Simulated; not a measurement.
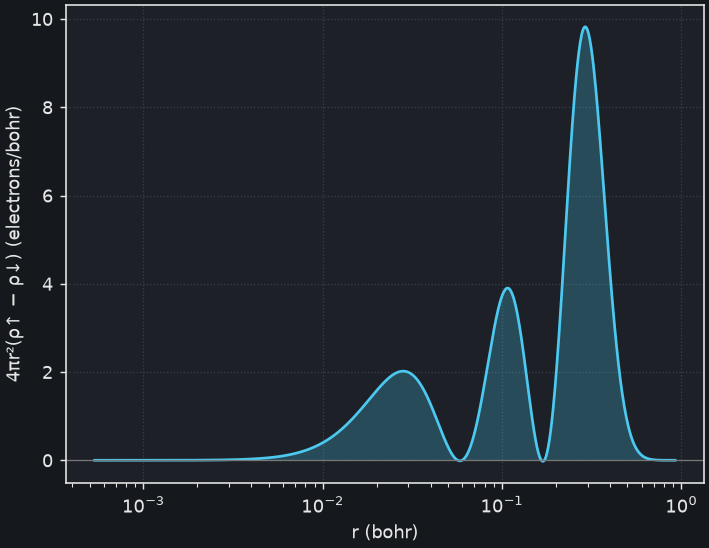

The Pu⁶⁰⁺ ion in the configuration [Ar] 3d10 4s2 4p4 (high spin). Computed with the in-house radial solver: scalar-relativistic Kohn-Sham, PBE, spin-polarised, spherical densities, finite nucleus.

```
Z 94
configuration [Ar] 3d10 4s2 4p4
relativity scalar-relativistic
functional pbe,pbe
spin polarised
nucleus finite rms 5.8948 fm
c 137.035999084
```

The plot shows the radial spin density.

> What does the plot show?

The curve integrates to 2 unpaired electrons, held by 4p (+2). Its largest value, 9.82 electrons/bohr, lies near r = 0.29 bohr. Regions of the opposite sign are negligible.

Time and hardware: the run behind this needed 0.17 s of wall time on one thread (processor not recorded).
